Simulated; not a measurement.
# AlNH5Br: geometry relaxation

The run: geometry relaxation of AlNH5Br. Method and program: RHF/def2-SVP.

The input holds or restrains some coordinates. It belongs to a series of runs on one base structure; here: pulled along the bonds that form and break, towards end B. Figures and captions count atoms from 1; the log counts them from 0 in places.

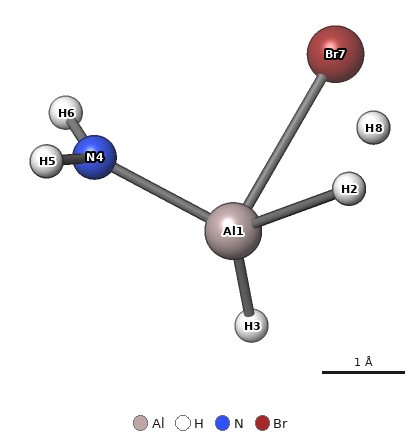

Figure 1. The starting structure (ball-and-stick view, seen on its broad side; atoms are numbered from 1 in the order of the input). Sticks mark near contacts.

### Input
```yaml
crystal:
  periodic: [false, false, false]
  atoms:
    - { symbol: Al, position_ang: [0.0, 0.0, 0.0] }
    - { symbol: H, position_ang: [0.0, 0.0, 1.91] }
    - { symbol: H, position_ang: [1.351, 0.0, -0.78] }
    - { symbol: "N", position_ang: [-1.6627, 0.0, -0.96] }
    - { symbol: H, position_ang: [-2.3316, -0.8164, -0.8614] }
    - { symbol: H, position_ang: [-1.9118, 0.8164, -1.5886] }
    - { symbol: Br, position_ang: [-0.339, 2.5493, 0.8545] }
    - { symbol: H, position_ang: [-0.127, 0.9549, 2.0002] }
basis:
  gaussian: { orbitals: def2-SVP }
hamiltonian:
  xc: hf
relax:
  f_tol: 0.15
  max_steps: 25
  restrain:
    - { distance: [0, 6], at: 2.41, k: 30.0 }
    - { distance: [7, 1], at: 0.66, k: 30.0 }
    - { distance: [0, 1], at: 2.76, k: 30.0 }
    - { distance: [7, 6], at: 2.75, k: 30.0 }
output:
  orbitals: {}
```

Machine: 1 thread of Arm Neoverse V1, 24 GiB of memory available, shared host.

Run as:
```bash
dft run input.yaml --threads 1 --pin off --max-ram 2048MiB --backend cpu --events-out ev --progress --plain --runs-dir out
```

### Output
```
The last accepted step is kept in [file] (removed where the run ends without a failure and the disk answers)
Engine: dft, aarch64-unknown-linux-gnu
Functional definition: HF
  exchange = exact_x
  correlation = 0
939 factors; integrals over basis functions are off by at most 4.3e-4 eV
mean field evaluation 1: about -78126.7585 eV, gradient 3.4e1 eV
mean field evaluation 2: about -78126.7870 eV, gradient 3.4e1 eV
mean field evaluation 4: about -78129.8225 eV, gradient 2.4e0 eV
mean field evaluation 8: about -78129.8520 eV, gradient 2.1e-1 eV
mean field -78129.85209957 eV, -2871.2191063435 hartree, gradient 1.4e-5 eV, S^2 0.000000; 0 other end points of the search recorded, 0 dependent functions left out
the calculation of the forces begins
reference -78129.85209957 eV, -2871.2191063435 hartree; 30, 30 occupied and 59, 59 virtual orbitals, 939 factors
relax step   1: F+E_penalty+E_count = -78129.85209957 eV  Δ(F+E_penalty+E_count) = +0.000e0 eV  max|allowed force component| = 3.076e0 eV/Å  E_restraint = 22.62083372 eV  max|allowed force component, restraints' pulls added| = 2.962e1 eV/Å  Δτ_max = 0.0000 Å  (36 SCF iters, accepted)
  distance Al 0 - Br 6 = 2.7100 Å
  distance H 7 - H 1 = 0.9675 Å
  distance Al 0 - H 1 = 1.9100 Å
  distance H 7 - Br 6 = 1.9748 Å
these checks for a lower state are left out or cut short: starts, cluster_reference, orbital_swaps, neighbouring_geometries, increment
939 factors; integrals over basis functions are off by at most 4.2e-4 eV
mean field evaluation 16: about -78130.9505 eV, gradient 8.4e-3 eV
mean field -78130.95045477 eV, -2871.2594701524 hartree, gradient 3.0e-5 eV, S^2 0.000000; 0 other end points of the search recorded, 0 dependent functions left out
[... from here on the field's lines of each further geometry are left out, up to the last ...]
relax step   2: F+E_penalty+E_count = -78130.95045477 eV  Δ(F+E_penalty+E_count) = -1.098e0 eV  max|allowed force component| = 3.609e0 eV/Å  E_restraint = 8.23941423 eV  max|allowed force component, restraints' pulls added| = 1.551e1 eV/Å  Δτ_max = 0.1949 Å  (32 SCF iters, accepted)
relax step   3: F+E_penalty+E_count = -78131.67356335 eV  Δ(F+E_penalty+E_count) = -7.231e-1 eV  max|allowed force component| = 3.451e0 eV/Å  E_restraint = 1.78441456 eV  max|allowed force component, restraints' pulls added| = 7.456e0 eV/Å  Δτ_max = 0.1949 Å  (31 SCF iters, accepted)
relax step   4: F+E_penalty+E_count = -78132.25740910 eV  Δ(F+E_penalty+E_count) = -5.838e-1 eV  max|allowed force component| = 3.229e0 eV/Å  E_restraint = 0.02724305 eV  max|allowed force component, restraints' pulls added| = 2.663e0 eV/Å  Δτ_max = 0.1943 Å  (30 SCF iters, accepted)
relax step   5: F+E_penalty+E_count = -78132.51212137 eV  Δ(F+E_penalty+E_count) = -2.547e-1 eV  max|allowed force component| = 2.249e0 eV/Å  E_restraint = 0.03997266 eV  max|allowed force component, restraints' pulls added| = 1.819e0 eV/Å  Δτ_max = 0.1945 Å  (30 SCF iters, accepted)
relax step   6: F+E_penalty+E_count = -78132.63953729 eV  Δ(F+E_penalty+E_count) = -1.274e-1 eV  max|allowed force component| = 1.622e0 eV/Å  E_restraint = 0.05866215 eV  max|allowed force component, restraints' pulls added| = 1.622e0 eV/Å  Δτ_max = 0.1949 Å  (31 SCF iters, accepted)
relax step   7: F+E_penalty+E_count = -78132.79929250 eV  Δ(F+E_penalty+E_count) = -1.598e-1 eV  max|allowed force component| = 1.595e0 eV/Å  E_restraint = 0.06010903 eV  max|allowed force component, restraints' pulls added| = 6.609e-1 eV/Å  Δτ_max = 0.2000 Å  (31 SCF iters, accepted)
relax step   8: F+E_penalty+E_count = -78132.84744834 eV  Δ(F+E_penalty+E_count) = -4.816e-2 eV  max|allowed force component| = 1.554e0 eV/Å  E_restraint = 0.06064384 eV  max|allowed force component, restraints' pulls added| = 1.415e-1 eV/Å  Δτ_max = 0.2000 Å  (30 SCF iters, accepted)
relax step   9: F+E_penalty+E_count = -78132.84554828 eV  Δ(F+E_penalty+E_count) = +1.900e-3 eV  max|allowed force component| = 1.089e0 eV/Å  E_restraint = 0.09087251 eV  max|allowed force component, restraints' pulls added| = 1.176e0 eV/Å  Δτ_max = 0.1728 Å  (30 SCF iters, rejected (line search))
relax step  10: F+E_penalty+E_count = -78132.86339008 eV  Δ(F+E_penalty+E_count) = -1.594e-2 eV  max|allowed force component| = 1.105e0 eV/Å  E_restraint = 0.07789342 eV  max|allowed force component, restraints' pulls added| = 7.803e-1 eV/Å  Δτ_max = 0.0826 Å  (30 SCF iters, rejected (line search))
relax step  11: F+E_penalty+E_count = -78132.85967459 eV  Δ(F+E_penalty+E_count) = -1.223e-2 eV  max|allowed force component| = 1.384e0 eV/Å  E_restraint = 0.06806698 eV  max|allowed force component, restraints' pulls added| = 2.808e-1 eV/Å  Δτ_max = 0.0396 Å  (31 SCF iters, accepted)
the calculation of the forces begins
reference -78132.85519486 eV, -2871.3294680598 hartree; 30, 30 occupied and 59, 59 virtual orbitals, 939 factors
relax step  12: F+E_penalty+E_count = -78132.85519486 eV  Δ(F+E_penalty+E_count) = +4.480e-3 eV  max|allowed force component| = 1.568e0 eV/Å  E_restraint = 0.06211337 eV  max|allowed force component, restraints' pulls added| = 1.360e-2 eV/Å  Δτ_max = 0.0205 Å  (25 SCF iters, accepted)
  distance Al 0 - Br 6 = 2.3742 Å
  distance H 7 - H 1 = 0.7125 Å
  distance Al 0 - H 1 = 2.7609 Å
  distance H 7 - Br 6 = 2.7599 Å
939 factors; integrals over basis functions are off by at most 4.9e-4 eV
mean field evaluation 96: about -78132.8516 eV, gradient 4.6e-1 eV
```

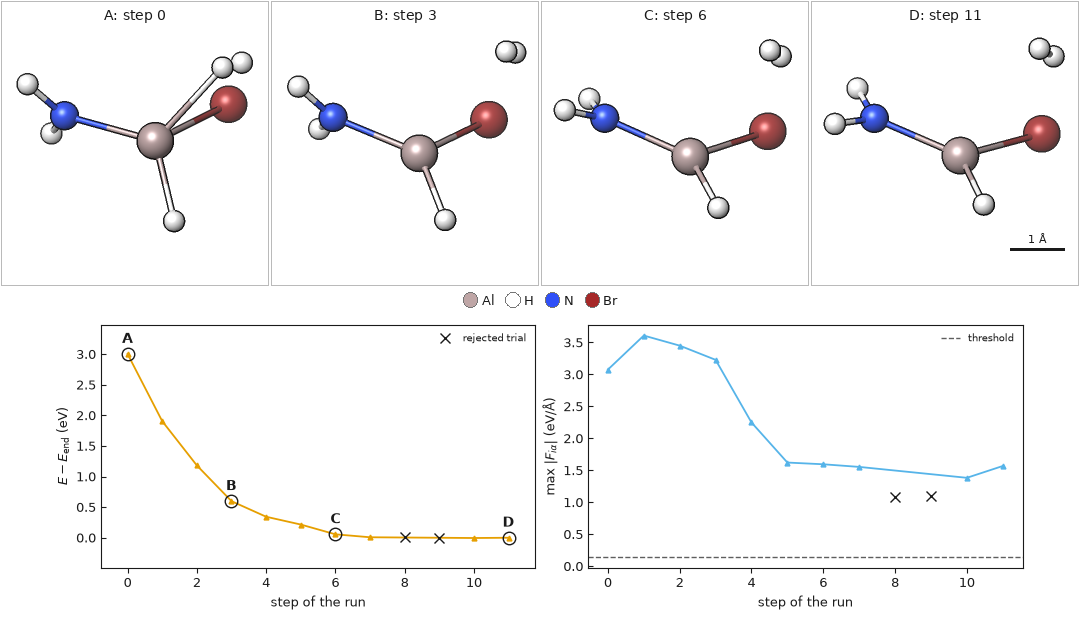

Figure 2. Frames of the restrained relaxation (ball-and-stick view, seen at a tilt) above the curves, on which the letters mark them (the first geometry is step 0 here and step 1 in the log).

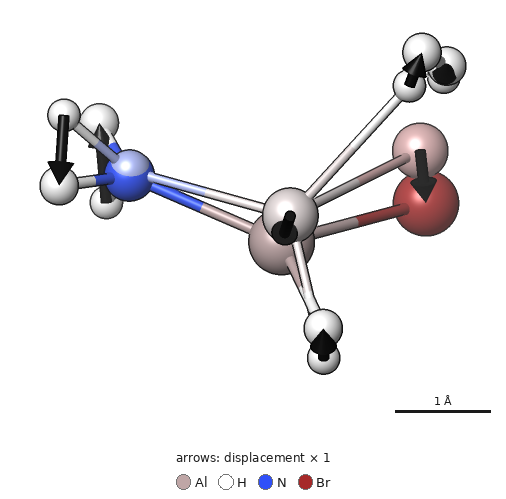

Figure 3. Start (faint) and end (solid) with the displacements as black arrows, at true length (ball-and-stick view, seen at a tilt). The two geometries are laid on each other by the best rigid fit. The energy falls by 3.003 eV in 11 geometry steps. Largest force component: 3.1 eV/Å at the start, 1.6 eV/Å at the end. The line search rejected the trial steps at points 8, 9 (counted from 0) and went back. The largest move after the best rigid fit is that of H6, 0.86 Å. Largest moves by element: H 0.86 Å, Al 0.73 Å, Br 0.59 Å, N 0.07 Å. Among the contacts that change: Al1–H2 1.910 → 2.761 Å, Al1–Br7 2.710 → 2.374 Å, H2–H8 0.968 → 0.713 Å, Al1–N4 1.920 → 1.755 Å. New bonds form: H2–H8 (0.97 → 0.71 Å). Among the angles that change: N4–Al1–Br7 92.8° → 116.8°, H3–Al1–Br7 105.4° → 119.4°, H5–N4–H6 120.0° → 110.0°. (Atoms are counted from 1 in the order of the input.)

```
mean field -78132.85519486 eV, -2871.3294680598 hartree, gradient 1.9e-5 eV, S^2 0.000000; 1 other end points of the search recorded, 0 dependent functions left out
the calculation of the forces begins
reference -78132.85519486 eV, -2871.3294680598 hartree; 30, 30 occupied and 59, 59 virtual orbitals, 939 factors
Total energy: -78132.85519486 eV, -2871.3294680598 hartree
Atom 0 at    -0.089764     0.584541    -0.420011 Å, force     0.056425     1.013113     0.342671 eV/Å
Atom 1 at    -0.118173    -0.030346     2.271365 Å, force    -0.117070    -1.568221     0.234243 eV/Å
Atom 2 at     1.215136    -0.267223    -0.502553 Å, force    -0.003127    -0.002878     0.001492 eV/Å
Atom 3 at    -1.653076     0.034949    -0.998890 Å, force    -0.000553    -0.003127     0.003846 eV/Å
Atom 4 at    -1.833132    -0.871439    -1.387197 Å, force     0.004847    -0.003790    -0.002510 eV/Å
Atom 5 at    -2.495282     0.578073    -0.989757 Å, force    -0.003910     0.006349     0.004557 eV/Å
Atom 6 at     0.018679     2.801455     0.422700 Å, force    -0.041586    -0.777520    -0.566503 eV/Å
Atom 7 at    -0.065489     0.674191     2.179043 Å, force     0.104975     1.336073    -0.017795 eV/Å
Dipole moment:    -0.273748    -0.522427    -0.186301 e Å
```

### Trajectory as extended XYZ (Å, eV, eV/Å), 12 frames, from step=1 to step=12
```
8
Properties=species:S:1:pos:R:3:forces:R:3 step=1 energy=-78129.85210
Al    0.0000    0.0000    0.0000   -2.8520   3.0760  -1.3824
H     0.0000    0.0000    1.9100   -0.1548   0.7881   0.1626
H     1.3510    0.0000   -0.7800    0.2632  -0.6316   0.6137
N    -1.6627    0.0000   -0.9600    0.9319  -1.4113   1.0760
H    -2.3316   -0.8164   -0.8614    1.0941   2.3540  -0.8510
H    -1.9118    0.8164   -1.5886    0.1550  -2.0985   1.5941
Br   -0.3390    2.5493    0.8545    0.3655  -0.3442   0.0387
H    -0.1270    0.9549    2.0002    0.1971  -1.7324  -1.2517
8
Properties=species:S:1:pos:R:3:forces:R:3 step=2 energy=-78130.95045
Al   -0.0274    0.1182   -0.1466   -2.3694   3.6086  -0.7153
H    -0.0038    0.0233    2.0986    0.0669  -0.6492   0.2040
H     1.3609   -0.0064   -0.7797    0.5530  -0.7495   0.4280
N    -1.6652   -0.0074   -0.9629    0.7769  -1.1041   0.5641
H    -2.3251   -0.8001   -0.8683    0.6577   1.5949  -0.7317
H    -1.9148    0.7973   -1.5758   -0.1593  -1.5192   1.1795
Br   -0.3415    2.5992    0.7257    0.4369  -0.7487  -0.7663
H    -0.1042    0.7802    2.0836    0.0374  -0.4326  -0.1624
8
Properties=species:S:1:pos:R:3:forces:R:3 step=3 energy=-78131.67356
Al   -0.0612    0.2654   -0.2697   -0.8165   2.9153  -0.0406
H     0.0023   -0.0057    2.2359    0.4629  -3.4510   0.3779
H     1.3702   -0.0213   -0.7721    0.2428  -0.5728   0.3894
N    -1.6623   -0.0179   -0.9675    0.3469  -0.5311   0.0074
H    -2.3179   -0.7863   -0.8760    0.2376   0.8193  -0.5542
H    -1.9235    0.7774   -1.5616   -0.5184  -1.0388   0.6998
Br   -0.3382    2.6231    0.5972    0.4487  -0.9844  -0.7045
H    -0.0906    0.6694    2.1885   -0.4040   2.8435  -0.1752
8
Properties=species:S:1:pos:R:3:forces:R:3 step=4 energy=-78132.25741
Al   -0.0781    0.4364   -0.3605    0.0636   1.3679   0.0448
H     0.0148   -0.0695    2.3345    0.4680  -3.2288   0.3702
H     1.3714   -0.0537   -0.7348   -0.2313  -0.1694   0.3754
N    -1.6508   -0.0317   -0.9929    0.5028   0.1017  -0.0734
H    -2.2998   -0.7839   -0.8879   -0.0222   0.1094  -0.2922
H    -1.9822    0.7497   -1.5441   -0.6843  -0.5162   0.2487
Br   -0.3113    2.6546    0.4892    0.3458  -0.5734  -0.4712
H    -0.0852    0.6024    2.2713   -0.4424   2.9088  -0.2022
8
Properties=species:S:1:pos:R:3:forces:R:3 step=5 energy=-78132.51212
Al   -0.0867    0.5479   -0.4001   -0.3733   0.7768   0.2529
H    -0.0178   -0.1046    2.2933    0.2156  -2.2488   0.3318
H     1.3071   -0.0831   -0.5912    0.2613  -0.1799   0.1282
N    -1.6192   -0.0701   -1.0439   -0.1647   1.8190  -0.3448
H    -2.2082   -0.8699   -0.9301    0.1062  -0.0035  -0.1279
H    -2.1396    0.7406   -1.4304    0.1292  -1.4087   0.5515
Br   -0.1665    2.7600    0.4848    0.0442  -0.7661  -0.6339
H    -0.0902    0.5834    2.1922   -0.2185   2.0112  -0.1578
8
Properties=species:S:1:pos:R:3:forces:R:3 step=6 energy=-78132.63954
Al   -0.0866    0.5438   -0.4185    0.4538   0.9958   0.4473
H    -0.0714   -0.0928    2.2710   -0.0050  -1.6072   0.2286
H     1.3030   -0.1347   -0.5477    0.1024  -0.1333   0.1039
N    -1.6078   -0.0339   -1.0408   -1.6101   1.0298  -0.3548
H    -2.1067   -0.9180   -1.0502    0.4423   0.6720  -0.1579
H    -2.2391    0.7672   -1.2649    0.5814  -1.6221   0.3737
Br   -0.1437    2.7589    0.4439    0.0340  -0.7053  -0.6065
H    -0.0688    0.6137    2.1820    0.0012   1.3703  -0.0342
8
Properties=species:S:1:pos:R:3:forces:R:3 step=7 energy=-78132.79929
Al   -0.0675    0.5587   -0.4256    0.1064   0.9535   0.3754
H    -0.0771   -0.0742    2.2626    0.0363  -1.5952   0.2659
H     1.3046   -0.1914   -0.5006   -0.1307  -0.0424   0.0168
N    -1.6378    0.0137   -0.9897   -0.6609  -0.0018  -0.2441
H    -1.9952   -0.9079   -1.2054    0.3708   0.4297   0.0562
H    -2.3733    0.6973   -1.1341    0.2816  -0.3962   0.1661
Br   -0.0763    2.7796    0.4179    0.0366  -0.7229  -0.5834
H    -0.0985    0.6284    2.1496   -0.0402   1.3753  -0.0529
8
Properties=species:S:1:pos:R:3:forces:R:3 step=8 energy=-78132.84745
Al   -0.0887    0.5844   -0.4267    0.0796   1.0540   0.3907
H    -0.0954   -0.0474    2.2609   -0.0570  -1.5540   0.2681
H     1.2179   -0.2632   -0.4600    0.0272  -0.0265  -0.0361
N    -1.6458    0.0454   -1.0267    0.0991   0.0493   0.1415
H    -1.8504   -0.8823   -1.3410   -0.0820  -0.0265  -0.0820
H    -2.4743    0.6070   -0.9888   -0.0898  -0.0560  -0.0728
Br   -0.0106    2.8052    0.4136   -0.0191  -0.7793  -0.5691
H    -0.0739    0.6550    2.1432    0.0419   1.3391  -0.0403
8
Properties=species:S:1:pos:R:3:forces:R:3 step=9 energy=-78132.84555 accepted=F
Al   -0.0974    0.5553   -0.4275   -0.0007   1.0888   0.4297
H    -0.1001    0.0003    2.2738   -0.0828  -0.8573   0.1184
H     1.2096   -0.2889   -0.5158    0.0161  -0.0253  -0.0023
N    -1.6727    0.0129   -0.9803   -0.2251  -0.6955  -0.6499
H    -1.8407   -0.8587   -1.4891    0.1277   0.8067   0.5541
H    -2.4955    0.5906   -1.0074    0.1030  -0.1339   0.0484
Br   -0.0111    2.7691    0.4314   -0.0123  -0.7541  -0.6003
H    -0.0130    0.7237    2.2896    0.0742   0.5706   0.1019
8
Properties=species:S:1:pos:R:3:forces:R:3 step=10 energy=-78132.86339 accepted=F
Al   -0.0916    0.5815   -0.4207    0.0111   1.0063   0.3675
H    -0.1466   -0.0235    2.2720   -0.1770  -1.1049   0.1696
H     1.2110   -0.2732   -0.4969    0.0095   0.0025  -0.0094
N    -1.6578    0.0292   -0.9920   -0.0455  -0.2877  -0.1863
H    -1.8289   -0.8703   -1.4199    0.0349   0.3675   0.1928
H    -2.4975    0.5785   -0.9828    0.0307  -0.0689  -0.0084
Br    0.0080    2.7991    0.4233   -0.0279  -0.7781  -0.5746
H    -0.0177    0.6827    2.1917    0.1642   0.8632   0.0489
8
Properties=species:S:1:pos:R:3:forces:R:3 step=11 energy=-78132.85967
Al   -0.0881    0.5852   -0.4219    0.0299   0.9946   0.3683
H    -0.1283   -0.0360    2.2675   -0.1488  -1.3835   0.2167
H     1.2193   -0.2635   -0.4912   -0.0009  -0.0022  -0.0122
N    -1.6533    0.0327   -0.9945   -0.0256  -0.0901  -0.0634
H    -1.8416   -0.8772   -1.3786    0.0223   0.1491   0.0582
H    -2.4868    0.5909   -0.9970    0.0143  -0.0493   0.0011
Br    0.0058    2.8030    0.4206   -0.0281  -0.7739  -0.5715
H    -0.0480    0.6690    2.1697    0.1370   1.1552   0.0029
8
Properties=species:S:1:pos:R:3:forces:R:3 step=12 energy=-78132.85519
Al   -0.0898    0.5845   -0.4200    0.0564   1.0131   0.3427
H    -0.1182   -0.0303    2.2714   -0.1171  -1.5682   0.2342
H     1.2151   -0.2672   -0.5026   -0.0031  -0.0029   0.0015
N    -1.6531    0.0349   -0.9989   -0.0006  -0.0031   0.0038
H    -1.8331   -0.8714   -1.3872    0.0048  -0.0038  -0.0025
H    -2.4953    0.5781   -0.9898   -0.0039   0.0063   0.0046
Br    0.0187    2.8015    0.4227   -0.0416  -0.7775  -0.5665
H    -0.0655    0.6742    2.1790    0.1050   1.3361  -0.0178
```

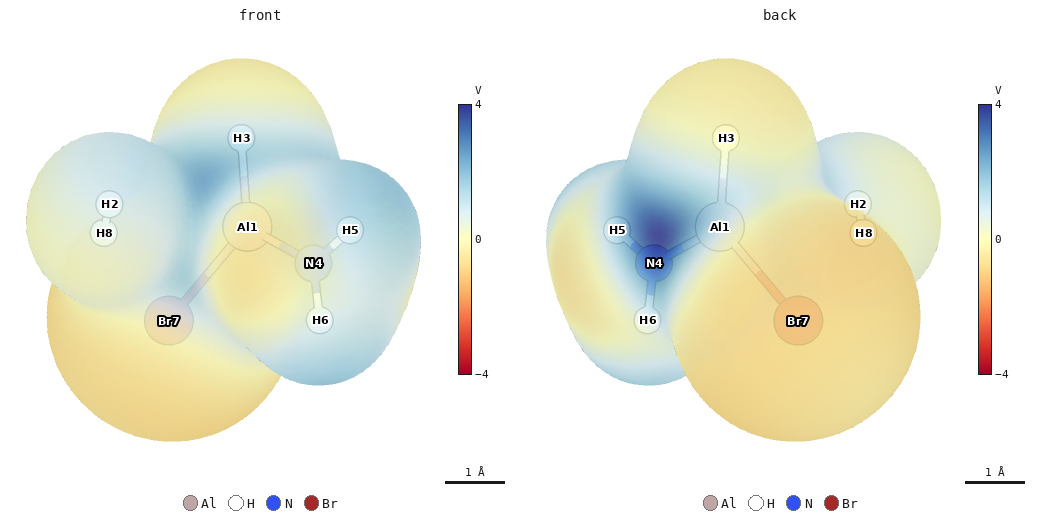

Figure 4. The molecular electrostatic potential painted on the density surface at 0.002 e/bohr³, seen at a tilt and from behind; the colour scale runs from red (negative) to blue (positive). A positive charge is drawn to the negative regions and a negative charge to the positive ones.

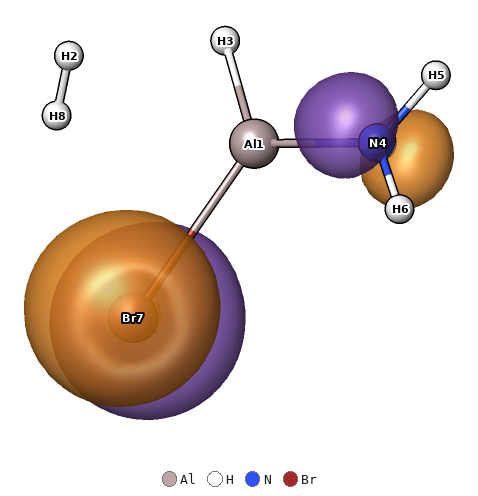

Figure 5. The HOMO at ±0.15 Å⁻³ᐟ² (orange and purple are the two phases), seen face on. Its energy is −10.93 eV.

### Key numbers

| quantity | value |
| --- | --- |
| outcome | converged under the restraints of the input |
| total energy | −78132.8552 eV |
| mean-field energy | −78132.8552 eV |
| largest force (length of the vector) at the end, held atoms and coordinates included | 1.590 eV/Å |
| wall time | 25 s |
| peak memory | 0.17 GiB |
